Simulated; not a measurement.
# CuMo4: from a guess to a relaxed structure

Where does this trial cell of CuMo4 go when cell and atoms are let free?

Method: DFT PBE, scalar-relativistic, plane waves, PAW.

1 further run of the same task is left out (for a known fault of the program).

## 1. The structure to begin with

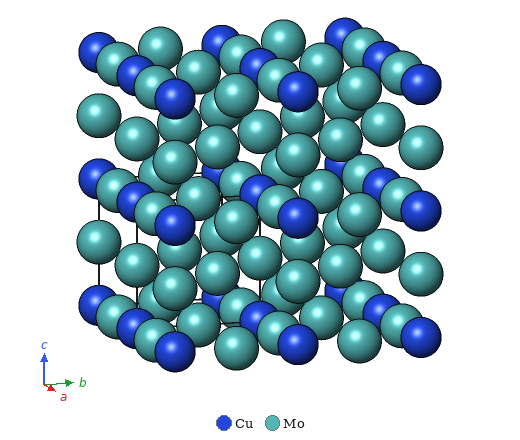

The starting structure, seen slightly off an axis (copper blue, molybdenum teal). 2×2×2 cells are drawn. Atoms on the faces are drawn again on the opposite ones.

As a file:

```
Cu Mo
1.0
     4.66036    0.00000    0.00000
     0.00000    4.66036    0.00000
     0.00000    0.00000    4.66036
Cu Mo
1 4
Direct
  0.00000 0.00000 0.00000
  0.50000 0.00000 0.00000
  0.00000 0.50000 0.00000
  0.00000 0.00000 0.50000
  0.50000 0.50000 0.50000
```

The cell is invented: random cell by space group and Wyckoff sites (Pm-3m, No. 221). Lengths come from tabulated atomic sizes and are only a guess.

## 2. The guess as it stands, on a coarse mesh

Contents of input.yaml:

```yaml
crystal:
  lattice:
    - [4.66036196, 0.0, 0.0]
    - [0.0, 4.66036196, 0.0]
    - [0.0, 0.0, 4.66036196]
  atoms:
    - { symbol: Cu, position: [0.0, 0.0, 0.0] }
    - { symbol: Mo, position: [0.5, 0.0, 0.0] }
    - { symbol: Mo, position: [0.0, 0.5, 0.0] }
    - { symbol: Mo, position: [0.0, 0.0, 0.5] }
    - { symbol: Mo, position: [0.5, 0.5, 0.5] }
basis:
  ecutwfc: 420
kpoints:
  mp_grid: { grid: [4, 4, 4] }
hamiltonian:
  xc: pbe
scf:
  occupations: { method: gaussian, width: 0.1 }
  lower_state_search: "off"
output:
  forces: true
  stress: true
  eigenvalues: true
```

The run is started by

```bash
dft run input.yaml --threads 1 --pin off --max-ram 2560MiB --backend cpu --events-out ev --progress --plain --runs-dir out
```

The program printed, cut to the lines that bear on the results:

```text
[...]
SCF converged after 8 iterations
Free energy (F): -26439.921061 eV
[...]
E sigma→0 (E₀):  -26439.885555 eV
Entropy (-TS):   -0.071012 eV (-14.202 meV/atom)
Fermi energy:    13.732989 eV
[...]
--- Forces (eV/Å), atoms counted from 1 ---
  atom   1  Cu    -0.00000000     0.00000000     0.00000000
  atom   2  Mo    -0.00000000    -0.00000000     0.00000000
  atom   3  Mo     0.00000000     0.00000000     0.00000000
  atom   4  Mo     0.00000000     0.00000000     0.00000000
  atom   5  Mo     0.00000000    -0.00000000     0.00000000
[...]
--- Stress (GPa, compression-positive) ---
      -17.421469      -0.000000       0.000000
        0.000000     -17.421469       0.000000
       -0.000000       0.000000     -17.421469
  P = ⅓ Tr σ = -17.4215 GPa (-174.215 kbar)
--- Band table (eV; the first three rows and the last of 10) ---
[...]
```

Run time: 1.8 s. Hardware: 1 thread of AMD EPYC 7R43 (Zen 3), shared host; peak memory 0.42 GiB.

Read-out: pressure -17.4 GPa, largest force 0.00 eV/Å, gap on this mesh none (metal). A guess like this is first relaxed loosely on the coarse mesh.

## 3. Rough relaxation on the coarse mesh

Edit input.yaml of step 2 so:

```diff
@@ -24 +24,6 @@
   eigenvalues: true
+relax:
+  adjacent_minimum: "off"
+  f_tol: 0.04
+  max_steps: 70
+  cell: { stress_tol: 0.4 }
```

The run is started by

```bash
dft run input.yaml --threads 1 --pin off --max-ram 2560MiB --backend cpu --events-out ev --progress --plain --runs-dir out
```

The program printed:

```text
Warning: RAYON_NUM_THREADS=1 ignored (pool sized by the plan → 1); use --threads N
Engine: dft, x86_64-unknown-linux-gnu
Pseudopotentials: kind: paw
Pseudopotential: Cu, paw, valence charge 19, recommended cutoff 420 eV (normal), Cu.paw
Pseudopotential: Mo, paw, valence charge 14, recommended cutoff 420 eV (normal), Mo.paw
Functional definition: PBE
  parameter kappa = 0.804
  parameter beta = 0.06672455060314922
  exchange = pbe_x(kappa = kappa, mu = beta*pi^2/3)
  correlation = pbe_c(beta = beta)
Crystal: 5 atoms, lattice volume = 101.218 Å³
Basis set: ecut = 420 eV, 1935 PW (Γ), exchange–correlation on 64×64×64 points (8 copies of the dense FFT grid, shifted against one another)
Bands: 45, of which v1, the nominal top of the filled ones, is band 38 counted from 1 (37 counted from 0)
Symmetry: 48 space group operations
Space group: Pm-3m (ITA 221), of the structure as read, at distance tolerance 4.7e-5 Å
k-points: 10 of 64
Non-local potential: Cu, projectors of the file, l = 0: 3, l = 1: 2, l = 2: 3, l = 3: 1
Non-local potential: Mo, projectors of the file, l = 0: 3, l = 1: 2, l = 2: 2, l = 3: 1
PAW form: soft (Blöchl's): semilocal exchange-correlation on the pseudo side does not see the compensation charge
PAW one-centre angular grid: Cu, 590 points (default); XC on 64 Gauss nodes
PAW one-centre angular grid: Mo, 590 points (default); XC on 64 Gauss nodes
Initial density: superposition of atomic densities (neutral atoms: chi_scale 0, normalization atom), corrected by the library's trained network
Initial wavefunctions: pseudopotential atomic-orbital guess
Functional: x = pbe(κ = 0.804, μ = 0.2195149727645171), c = pbe(β = 0.06672455060314922)
SCF iter   1: F=—  HF=-26439.924204 eV  |F-HF|=—  |Δ(HF+E_count)|=         —  Δρ=7.12e-3  dr2=3.16e-2  ethr=1.77e-3  ⟨swp⟩=5.3  Hψ=1457  notcnv=0
preconditioner: auto → Kerker (q_TF=auto, 2.595 Å⁻¹)  [metal: Δε(μ)=0.012 eV  Ē_g=3.546 eV  σ=0.100 eV  W_gap=0.07  n_scr=26 (ndim 8)  ℏωp=21.8 eV  f_vac=0.000  D(μ)=13.51/eV (n_scr^D=202)]
SCF iter   2: F=—  HF=-26439.922213 eV  |F-HF|=—  |Δ(HF+E_count)|=   1.99e-3  Δρ=3.51e-3  dr2=6.20e-3  ethr=4.21e-5  ⟨swp⟩=2.5  Hψ=762  notcnv=0
SCF iter   3: F=—  HF=-26439.921265 eV  |F-HF|=—  |Δ(HF+E_count)|=   9.48e-4  Δρ=1.73e-3  dr2=1.97e-3  ethr=8.27e-6  ⟨swp⟩=2.0  Hψ=605  notcnv=0
SCF iter   4: F=—  HF=-26439.920942 eV  |F-HF|=—  |Δ(HF+E_count)|=   3.23e-4  Δρ=4.20e-4  dr2=1.54e-4  ethr=2.62e-6  ⟨swp⟩=2.0  Hψ=563  notcnv=0
SCF iter   5: F=—  HF=-26439.920946 eV  |F-HF|=—  |Δ(HF+E_count)|=   4.09e-6  Δρ=1.14e-4  dr2=1.07e-5  ethr=2.05e-7  ⟨swp⟩=1.4  Hψ=444  notcnv=0
SCF iter   6: F=—  HF=-26439.921061 eV  |F-HF|=—  |Δ(HF+E_count)|=   1.15e-4  Δρ=4.24e-5  dr2=1.78e-6  ethr=1.42e-8  ⟨swp⟩=2.1  Hψ=603  notcnv=0
SCF iter   7: F=—  HF=-26439.921061 eV  |F-HF|=—  |Δ(HF+E_count)|=   8.91e-8  Δρ=1.21e-5  dr2=1.60e-7  ethr=2.37e-9  ⟨swp⟩=1.1  Hψ=438  notcnv=0
SCF iter   8: F=-26439.921061 eV  HF=-26439.921061 eV  |F-HF|=2.80e-9  |Δ(HF+E_count)|=   1.44e-8  Δρ=3.48e-6  dr2=1.34e-8  ethr=1.33e-10  ⟨swp⟩=5.8  Hψ=1446  notcnv=0
SCF 1 converged in 8 iterations: F = -26439.921061 eV  dr2 = 1.34e-8
relax step   1: F+E_penalty+E_count = -26439.92106068 eV  Δ(F+E_penalty+E_count) = +0.000e0 eV  max|allowed force component| = 5.743e-29 eV/Å  Δτ_max = 0.0000 Å  P = -17.421 GPa  Ω = 101.218 Å³  (8 SCF iters, dr2 threshold 1.00e-7 eV, accepted)
Crystal: 5 atoms, lattice volume = 87.125 Å³
Basis set: ecut = 420 eV, 1743 PW (Γ), exchange–correlation on 64×64×64 points (8 copies of the dense FFT grid, shifted against one another)
Initial density: handed on by an earlier stage of this run
Initial wavefunctions: those handed on with the density
iter 1 solved again at ethr=8.43e-4 eV; its pass at ethr=3.10e-3 eV (dr2=6.32e-1 eV) is discarded
SCF iter   1: F=—  HF=-26440.752267 eV  |F-HF|=—  |Δ(HF+E_count)|=         —  Δρ=2.56e-2  dr2=6.32e-1  ethr=8.43e-4  ⟨swp⟩=1.0  Hψ=2299  notcnv=0
preconditioner: auto → Kerker (q_TF=auto, 2.661 Å⁻¹)  [metal: Δε(μ)=0.037 eV  Ē_g=4.157 eV  σ=0.100 eV  W_gap=0.21  n_scr=26 (ndim 8)  ℏωp=23.5 eV  f_vac=0.000  D(μ)=14.89/eV (n_scr^D=250)]
SCF iter   2: F=—  HF=-26440.693670 eV  |F-HF|=—  |Δ(HF+E_count)|=   5.86e-2  Δρ=8.40e-3  dr2=9.72e-2  ethr=8.43e-4  ⟨swp⟩=2.0  Hψ=660  notcnv=0
SCF iter   3: F=—  HF=-26440.684633 eV  |F-HF|=—  |Δ(HF+E_count)|=   9.04e-3  Δρ=4.67e-3  dr2=1.70e-2  ethr=1.30e-4  ⟨swp⟩=2.0  Hψ=743  notcnv=0  defer=1
SCF iter   4: F=—  HF=-26440.683660 eV  |F-HF|=—  |Δ(HF+E_count)|=   9.73e-4  Δρ=1.46e-3  dr2=9.94e-4  ethr=2.27e-5  ⟨swp⟩=2.0  Hψ=527  notcnv=0  defer=1
SCF iter   5: F=—  HF=-26440.683984 eV  |F-HF|=—  |Δ(HF+E_count)|=   3.23e-4  Δρ=6.21e-4  dr2=2.83e-4  ethr=1.32e-6  ⟨swp⟩=2.1  Hψ=709  notcnv=0  defer=1
SCF iter   6: F=—  HF=-26440.683976 eV  |F-HF|=—  |Δ(HF+E_count)|=   7.76e-6  Δρ=6.38e-5  dr2=2.90e-6  ethr=3.78e-7  ⟨swp⟩=2.0  Hψ=507  notcnv=0  defer=1
SCF iter   7: F=—  HF=-26440.683978 eV  |F-HF|=—  |Δ(HF+E_count)|=   1.94e-6  Δρ=2.62e-5  dr2=6.00e-7  ethr=6.67e-10  ⟨swp⟩=7.8  Hψ=1904  notcnv=0
SCF iter   8: F=-26440.683978 eV  HF=-26440.683978 eV  |F-HF|=1.73e-8  |Δ(HF+E_count)|=   1.55e-8  Δρ=4.73e-6  dr2=2.74e-8  ethr=6.67e-10  ⟨swp⟩=4.2  Hψ=1338  notcnv=0
SCF 2 converged in 8 iterations: F = -26440.683978 eV  dr2 = 2.74e-8
relax step   2: F+E_penalty+E_count = -26440.68397780 eV  Δ(F+E_penalty+E_count) = -7.629e-1 eV  max|allowed force component| = 1.609e-29 eV/Å  Δτ_max = 0.0000 Å  P = +3.125 GPa  Ω = 87.125 Å³  energy of the carried Pulay correction = +3.723e-3 eV  (8 SCF iters, dr2 threshold 5.00e-7 eV, accepted)
Crystal: 5 atoms, lattice volume = 89.009 Å³
iter 1 solved again at ethr=1.85e-5 eV; its pass at ethr=3.10e-3 eV (dr2=1.39e-2 eV) is discarded
SCF iter   1: F=—  HF=-26440.698303 eV  |F-HF|=—  |Δ(HF+E_count)|=         —  Δρ=3.51e-3  dr2=1.42e-2  ethr=1.85e-5  ⟨swp⟩=1.0  Hψ=1873  notcnv=0
preconditioner: auto → Kerker (q_TF=auto, 2.652 Å⁻¹)  [metal: Δε(μ)=0.012 eV  Ē_g=4.112 eV  σ=0.100 eV  W_gap=0.07  n_scr=26 (ndim 8)  ℏωp=23.3 eV  f_vac=0.000  D(μ)=14.03/eV (n_scr^D=250)]
SCF iter   2: F=—  HF=-26440.697118 eV  |F-HF|=—  |Δ(HF+E_count)|=   1.19e-3  Δρ=1.25e-3  dr2=2.42e-3  ethr=1.85e-5  ⟨swp⟩=1.8  Hψ=483  notcnv=0
SCF iter   3: F=—  HF=-26440.696946 eV  |F-HF|=—  |Δ(HF+E_count)|=   1.72e-4  Δρ=5.93e-4  dr2=3.22e-4  ethr=3.22e-6  ⟨swp⟩=2.0  Hψ=582  notcnv=0
SCF iter   4: F=—  HF=-26440.696951 eV  |F-HF|=—  |Δ(HF+E_count)|=   4.54e-6  Δρ=2.93e-4  dr2=4.10e-5  ethr=4.29e-7  ⟨swp⟩=2.0  Hψ=582  notcnv=0
SCF iter   5: F=—  HF=-26440.696957 eV  |F-HF|=—  |Δ(HF+E_count)|=   6.30e-6  Δρ=3.24e-5  dr2=1.10e-6  ethr=5.47e-8  ⟨swp⟩=2.0  Hψ=603  notcnv=0
SCF iter   6: F=-26440.696958 eV  HF=-26440.696958 eV  |F-HF|=2.21e-8  |Δ(HF+E_count)|=   1.06e-6  Δρ=1.31e-5  dr2=1.14e-7  ethr=6.67e-10  ⟨swp⟩=5.4  Hψ=1696  notcnv=0
SCF 3 converged in 6 iterations: F = -26440.696958 eV  dr2 = 1.14e-7
relax step   3: F+E_penalty+E_count = -26440.69695831 eV  Δ(F+E_penalty+E_count) = -1.298e-2 eV  max|allowed force component| = 1.475e-29 eV/Å  Δτ_max = 0.0000 Å  P = -0.753 GPa  Ω = 89.009 Å³  energy of the carried Pulay correction = +3.193e-3 eV  (6 SCF iters, dr2 threshold 5.00e-7 eV, accepted)
Crystal: 5 atoms, lattice volume = 88.637 Å³
iter 1 solved again at ethr=7.03e-7 eV; its pass at ethr=3.10e-3 eV (dr2=5.27e-4 eV) is discarded
SCF iter   1: F=—  HF=-26440.698023 eV  |F-HF|=—  |Δ(HF+E_count)|=         —  Δρ=6.87e-4  dr2=5.29e-4  ethr=7.03e-7  ⟨swp⟩=2.4  Hψ=1786  notcnv=0
preconditioner: auto → Kerker (q_TF=auto, 2.653 Å⁻¹)  [metal: Δε(μ)=0.016 eV  Ē_g=4.118 eV  σ=0.100 eV  W_gap=0.09  n_scr=26 (ndim 8)  ℏωp=23.3 eV  f_vac=0.000  D(μ)=14.31/eV (n_scr^D=250)]
SCF iter   2: F=—  HF=-26440.697978 eV  |F-HF|=—  |Δ(HF+E_count)|=   4.54e-5  Δρ=2.38e-4  dr2=8.49e-5  ethr=7.03e-7  ⟨swp⟩=2.0  Hψ=476  notcnv=0
SCF iter   3: F=—  HF=-26440.697966 eV  |F-HF|=—  |Δ(HF+E_count)|=   1.23e-5  Δρ=1.16e-4  dr2=1.26e-5  ethr=1.13e-7  ⟨swp⟩=2.0  Hψ=595  notcnv=0
SCF iter   4: F=—  HF=-26440.697966 eV  |F-HF|=—  |Δ(HF+E_count)|=   1.01e-8  Δρ=5.58e-5  dr2=1.48e-6  ethr=1.68e-8  ⟨swp⟩=2.0  Hψ=633  notcnv=0
iter 5 did not close the SCF: its close was put off for the readings that it lacked (scf_convergence_deferred on its scf_iter line)
SCF iter   5: F=-26440.697966 eV  HF=-26440.697966 eV  |F-HF|=5.73e-8  |Δ(HF+E_count)|=   1.73e-7  Δρ=8.13e-6  dr2=5.62e-8  ethr=1.97e-9  ⟨swp⟩=2.2  Hψ=682  notcnv=0
SCF iter   6: F=-26440.697966 eV  HF=-26440.697966 eV  |F-HF|=4.44e-10  |Δ(HF+E_count)|=   3.97e-8  Δρ=2.44e-6  dr2=3.64e-9  ethr=7.50e-11  ⟨swp⟩=2.1  Hψ=1403  notcnv=0
SCF 4 converged in 6 iterations: F = -26440.697966 eV  dr2 = 3.64e-9
relax step   4: F+E_penalty+E_count = -26440.69796597 eV  Δ(F+E_penalty+E_count) = -1.008e-3 eV  max|allowed force component| = 1.743e-29 eV/Å  Δτ_max = 0.0000 Å  P = -0.022 GPa  Ω = 88.637 Å³  energy of the carried Pulay correction = +3.297e-3 eV  (6 SCF iters, dr2 threshold 5.00e-7 eV, accepted)
Basis set: ecut = 420 eV, 1743 PW (Γ), exchange–correlation on 60×60×60 points (8 copies of the dense FFT grid, shifted against one another)
Initial wavefunctions: pseudopotential atomic-orbital guess (no wavefunctions were taken with the density)
iter 1 solved again at ethr=1.55e-7 eV; its pass at ethr=3.10e-3 eV (dr2=1.16e-4 eV) is discarded
SCF iter   1: F=—  HF=-26440.694186 eV  |F-HF|=—  |Δ(HF+E_count)|=         —  Δρ=2.65e-4  dr2=8.70e-6  ethr=1.55e-7  ⟨swp⟩=3.0  Hψ=2755  notcnv=0
preconditioner: auto → Kerker (q_TF=auto, 2.653 Å⁻¹)  [metal: Δε(μ)=0.007 eV  Ē_g=4.121 eV  σ=0.100 eV  W_gap=0.04  n_scr=26 (ndim 8)  ℏωp=23.3 eV  f_vac=0.000  D(μ)=14.26/eV (n_scr^D=250)]
SCF iter   2: F=—  HF=-26440.694400 eV  |F-HF|=—  |Δ(HF+E_count)|=   2.14e-4  Δρ=1.61e-4  dr2=7.24e-6  ethr=1.16e-8  ⟨swp⟩=2.9  Hψ=852  notcnv=0
SCF iter   3: F=—  HF=-26440.694413 eV  |F-HF|=—  |Δ(HF+E_count)|=   1.30e-5  Δρ=4.18e-5  dr2=2.16e-7  ethr=9.65e-9  ⟨swp⟩=1.7  Hψ=463  notcnv=0
SCF iter   4: F=—  HF=-26440.694395 eV  |F-HF|=—  |Δ(HF+E_count)|=   1.80e-5  Δρ=4.11e-6  dr2=1.41e-8  ethr=2.88e-10  ⟨swp⟩=2.0  Hψ=824  notcnv=0
SCF iter   5: F=—  HF=-26440.694395 eV  |F-HF|=—  |Δ(HF+E_count)|=   1.82e-8  Δρ=2.20e-6  dr2=1.50e-9  ethr=1.89e-11  ⟨swp⟩=2.0  Hψ=812  notcnv=0
SCF iter   6: F=-26440.694395 eV  HF=-26440.694395 eV  |F-HF|=1.13e-10  |Δ(HF+E_count)|=  3.42e-10  Δρ=4.81e-7  dr2=1.21e-10  ethr=2.00e-12  ⟨swp⟩=4.0  Hψ=1356  notcnv=0
SCF 5 converged in 6 iterations: F = -26440.694395 eV  dr2 = 1.21e-10
relax step   5: F+E_penalty+E_count = -26440.69439478 eV  Δ(F+E_penalty+E_count) = +3.571e-3 eV  max|allowed force component| = 9.519e-30 eV/Å  Δτ_max = 0.0000 Å  P = -0.018 GPa  Ω = 88.637 Å³  stress off target by 1.77e-2 GPa  SCF on the basis re-selected at this cell (its energy is not comparable with the rows above)  (6 SCF iters)
basis re-selected at this cell: Δ(F+E_penalty+E_count) = +3.571e-3 eV, ΔP = +0.004 GPa vs the last step (what re-selecting the basis moved, of the pressure what is left beyond the Pulay correction that the steps carried, after the strain that the cell walked since its last selection, with what the two solves' SCF thresholds leave and, on support functions, any second-order correction that the steps lacked; it is no measure of the basis error at this ecutwfc). The dense FFT grid was sized anew with the basis: this SCF ran on 30×30×30 points, the steps before it on 32×32×32, so part of this shift can come from that change (see relax.cell in the input reference). This SCF's stress stands 1.77e-2 GPa from its target on what of the cell is left free (relax.cell.stress_tol is 4.00e-1 GPa) and its largest allowed force component is 9.52e-30 eV/Å (relax.f_tol is 4.00e-2 eV/Å): within both
SCF converged after 6 iterations
Free energy (F): -26440.694395 eV
Harris-Foulkes:  -26440.694395 eV  (|F-HF|=1.13e-10)
Internal energy: -26440.623071 eV  (E = F + TS)
E sigma→0 (E₀):  -26440.658733 eV
Entropy (-TS):   -0.071324 eV (-14.265 meV/atom)
Fermi energy:    16.262241 eV
--- Per-component energies (eV) ---
  E_band       = -868.816203
  E_kinetic    = 2049.202755
  E_local      = -9708.991050  (includes V_loc(G=0)·N_el)
  E_nonlocal   = 955.023390
  E_hartree    = 3933.974375
  E_xc         = -817.443410
  E_vxc        = -1023.388359  (∫ρ·V_xc dr)
  E_paw        = -14457.829359  (= ΣΔE_a)
  E_vpaw       = -1008.611030  (= ΣTr[D̂ρ^β])
  E_aug_tail   = 0.000441  (compensation charges beyond the density's cutoff)
  E_ewald      = -8394.560214
  E_smearing   = -0.071324  (= −TS)
  E_closure    = -0.000000  (closes the sum)
  Σ components = -26440.694395   (vs F -26440.694395, Δ=0.00e0)
--- Forces (eV/Å), atoms counted from 1 ---
  atom   1  Cu    -0.00000000     0.00000000    -0.00000000
  atom   2  Mo     0.00000000    -0.00000000    -0.00000000
  atom   3  Mo     0.00000000     0.00000000     0.00000000
  atom   4  Mo     0.00000000    -0.00000000     0.00000000
  atom   5  Mo     0.00000000    -0.00000000    -0.00000000
  max |Σ_I F_I| component: 1.05e-29 eV/Å
--- Stress (GPa, compression-positive) ---
       -0.017653       0.000000      -0.000000
        0.000000      -0.017653      -0.000000
       -0.000000      -0.000000      -0.017653
  P = ⅓ Tr σ = -0.0177 GPa (-0.177 kbar)
--- Band table (eV; the first three rows and the last of 10) ---
  k-point 0: bands = ["-98.2355", "-55.6128", "-55.6128", "-55.6128", "-44.7609", "-44.6642", "-44.6167", "-44.6167", "-18.9938", "-18.9938", "-18.9938", "-18.7677", "-18.7677", "-18.7677", "-18.5899", "-18.5899", "-18.5899", "-18.4963", "-18.4963", "-18.4963", "8.9821", "10.2590", "10.2590", "10.2590", "10.2942", "10.2942", "11.7890", "13.0043", "13.0043", "14.3526", "14.3526", "14.3526", "16.3534", "16.3534", "16.3534", "17.7852", "17.7852", "17.8547", "17.8547", "17.8547", "18.7178", "18.7982", "18.7982", "18.7982", "19.0542"]
  k-point 1: bands = ["-98.2354", "-55.6139", "-55.6128", "-55.6128", "-44.7564", "-44.6606", "-44.6211", "-44.6166", "-18.9683", "-18.9659", "-18.9659", "-18.7737", "-18.7737", "-18.7657", "-18.5928", "-18.5928", "-18.5919", "-18.5556", "-18.5178", "-18.5178", "9.4462", "10.3023", "10.3064", "10.5294", "10.5294", "10.6971", "12.2247", "13.2388", "13.4268", "14.4062", "14.4642", "14.4642", "15.9894", "15.9894", "16.0876", "16.2685", "16.6783", "16.6783", "17.2298", "17.8249", "17.9853", "18.1149", "18.1230", "18.1230", "18.7996"]
  k-point 2: bands = ["-98.2354", "-55.6150", "-55.6128", "-55.6128", "-44.7518", "-44.6563", "-44.6264", "-44.6166", "-18.9432", "-18.9288", "-18.9288", "-18.7924", "-18.7924", "-18.7341", "-18.6440", "-18.5939", "-18.5752", "-18.5752", "-18.5563", "-18.5563", "9.7999", "10.3101", "10.3554", "10.8671", "10.8671", "11.9706", "12.3784", "13.5713", "14.0190", "14.3668", "14.3668", "14.4783", "14.6887", "15.5193", "15.5193", "15.8121", "16.3699", "16.7348", "16.7348", "16.7820", "17.1464", "17.1866", "17.1866", "18.0134", "18.8011"]
  k-point 9: bands = ["-98.2353", "-55.6150", "-55.6150", "-55.6150", "-44.7488", "-44.6290", "-44.6290", "-44.6290", "-19.2149", "-18.9184", "-18.9184", "-18.9184", "-18.7988", "-18.7988", "-18.5664", "-18.5664", "-18.5664", "-18.4858", "-18.4858", "-18.4858", "11.4217", "11.4217", "11.4217", "11.6831", "11.6831", "11.9871", "11.9871", "11.9871", "12.9007", "14.5296", "14.8334", "14.8334", "14.8334", "15.4768", "15.4768", "15.4768", "15.7272", "15.7272", "17.2427", "17.2427", "17.2427", "18.2716", "18.2716", "18.2716", "18.5439"]
--- Relaxed structure (4 steps of the walk, 4 accepted, 1 SCFs on fresh bases) ---
  F+E_penalty+E_count = -26440.69439478 eV   max|allowed force component| = 9.519e-30 eV/Å   (the final SCF, on the basis selected at the relaxed cell)
  cell:  # Å, volume = 88.6368 Å³
    - [4.458664115305443, 3.8518598887744713e-34, -2.0543252740130515e-33]
    - [-1.6691392851356043e-33, 4.458664115305443, 0.0]
    - [-7.703719777548943e-34, -5.135813185032629e-34, 4.458664115305443]
  atoms:
    - { symbol: Cu, position: [-8.816161884614918e-35, -3.7468688009612076e-34, 3.3060607067307e-35] }
    - { symbol: Mo, position: [0.5, -4.297878918749519e-34, 8.816161884614598e-35] }
    - { symbol: Mo, position: [2.4244445182690047e-34, 0.5, 3.3060607067303084e-35] }
    - { symbol: Mo, position: [6.8325254605766625e-34, 3.41626273028823e-34, 0.5] }
    - { symbol: Mo, position: [0.5, 0.5, 0.5] }
```

Run time: 20 s. Hardware: 1 thread of AMD EPYC 7R43 (Zen 3), shared host; peak memory 0.45 GiB.

Step by step:

| step | E - E(step 1) (eV/cell) | largest force component (eV/Å) | pressure (GPa) | volume (Å³) |
| --- | --- | --- | --- | --- |
| 1 | 0.0000 | 0.0000 | -17.42 | 101.22 |
| 2 | -0.7629 | 0.0000 | 3.13 | 87.13 |
| 3 | -0.7759 | 0.0000 | -0.75 | 89.01 |
| 4 | -0.7769 | 0.0000 | -0.02 | 88.64 |
| 5 | -0.7733 | 0.0000 | -0.02 | 88.64 |

Step 1 is the start. Step 5 repeats the geometry before it on a plane-wave basis chosen anew for that cell, so its energy need not be comparable with the rows above.

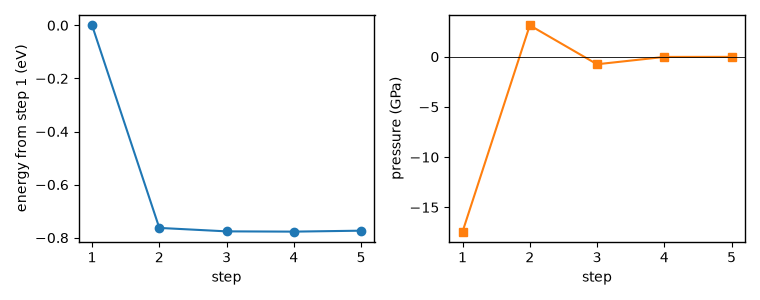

Energy and pressure along the relaxation.

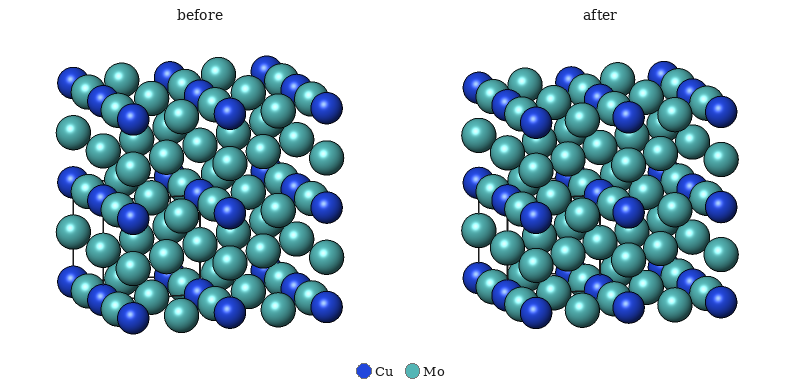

Before and after, at one scale.

|  | before | after | change |
| --- | --- | --- | --- |
| a (Å) | 4.660 | 4.459 | -4.3 % |
| b (Å) | 4.660 | 4.459 | -4.3 % |
| c (Å) | 4.660 | 4.459 | -4.3 % |
| volume (Å³/atom) | 20.24 | 17.73 | -12.4 % |
| shortest distance (Å) | 2.330 | 2.229 | -4.3 % |
| space group (0.01 Å) | Pm-3m | Pm-3m | same |

Forces and stress were held to the start's 48 operations: a distortion of lower symmetry was not tested.

(Continued in part 2 of 2.)
